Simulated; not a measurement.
The neutral flerovium atom in the configuration [Rn] 5f14 6d10 7s2 7p2 (open shells shared over both j by 2j + 1). Level of theory: Dirac Kohn-Sham, PBE, spin-unpolarised, spherical densities, point nucleus. Computed with the in-house radial solver.

Wanted: the large and small radial components of the 7s1/2 spinor.

The spinor has κ = −1: the large component has l = 0 and 6 radial nodes (r = 0.00952, 0.0427, 0.112, 0.242, 0.489 and 1.04 bohr), the small one has l = 1. The small component carries 0.015 % of the norm; ⟨r⟩ = 2.16 bohr and the eigenvalue is −15.6 eV.

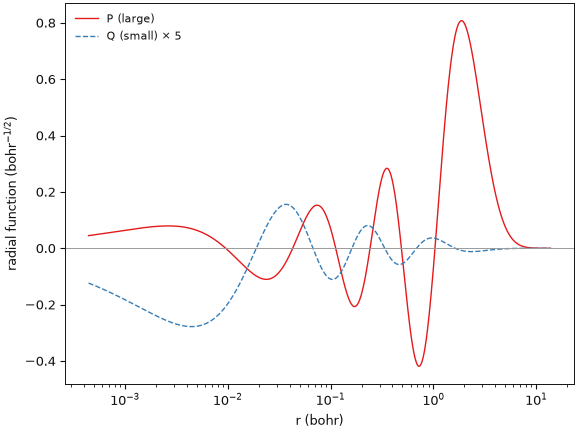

Time and hardware: the run behind this took 0.29 s (wall time) on one thread (processor not recorded).
